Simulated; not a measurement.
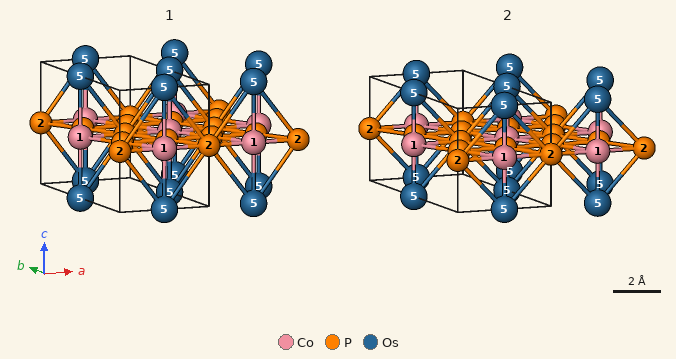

Two geometries of crystalline CoP₃Os (a generated structure, set up in Cmmm) (coarse preliminary run), drawn at one scale. One is the start of a relaxation, the other its converged end. The picture is a ball-and-stick view of the conventional cell (2 times the calculation's cell), repeated 2 × 1 × 1 with one cell outlined, seen slightly off an axis. Lengths and directions refer to the drawn axes.

Theory: DFT PBE, scalar-relativistic, plane waves, PAW. Settings: plane-wave cutoff 420 eV; k-point mesh 4 × 4 × 4; occupations gaussian; smearing width 0.1 eV; collinear spin; cell and atoms relaxed; force threshold 0.04 eV/Å; at most 70 steps.

> Which of the two is the end point?

Structure 2 is the relaxed one. No atom moves by more than 0.005 Å relative to the cell. Cell: a 4.192 → 4.381 Å (+4.5 %), b 8.644 → 9.643 Å (+11.6 %), c 5.331 → 4.539 Å (−14.9 %). Volume −0.7 %. Near-neighbour distances that change, for instance: Co–Os 2.666 → 2.269 Å, Co–P 2.402 → 2.648 Å, P–P 2.402 → 2.648 Å, Os–P 3.391 → 3.154 Å. Bond angles that change, for instance: Co–P–P 128.3° → 131.1°, P–P–P 128.3° → 131.1°. The space group stays Cmmm (No. 65). The energy falls by 262 meV per atom in 12 accepted moves (15 points after the start). All forces vanish by symmetry, so only the cell relaxes. Pressure: 7.47 GPa at the start and 0.02 GPa at the end. The line search rejected the trial step at point 9 of the run. At 2 points the geometry stayed and the basis and grid were re-selected for the new cell (energy shift of 2.4 meV per atom at most each time). Cost: 64 s on 4 threads of Arm Neoverse V2 (shared host), peak memory 0.5 GiB.
